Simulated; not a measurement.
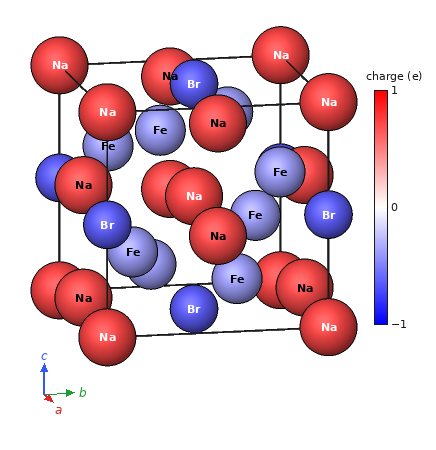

Shown here is a spheres-only view of the crystal, taken slightly off an axis. The parallelepiped is the simulation cell. The atoms of this Na₃Fe₄Br cell are coloured by their Bader charge.

Results below were computed with DFT, PAW plane waves, r2SCAN; the settings were 500 eV cutoff, the zone sampled with 5×5×5 points, Fermi-Dirac smearing of 0.1 eV, no spin polarisation (a spin-restricted run, not always the ground state). The pressure of the cell is 10 GPa.

### Which way does the charge move?

Most positive: Na; most negative: Br. Charges: about Na +0.7 e; Fe -0.4 e; Br -0.6 e.

Shown is a generated cell, made by putting these elements into a known structure type (the compound may or may not exist in this form), as it stood before any relaxation. The program was used for an electronic-structure calculation on it.

At this level of theory the cell isn't at rest (compressed, at 10 GPa and force components up to 2.9 eV/Å), so its distances can differ from those at equilibrium, the more so the softer the solid.

Run time: the run behind this (16 atoms in its input) took 4.6 min on one thread (processor not recorded). The program was a development build.
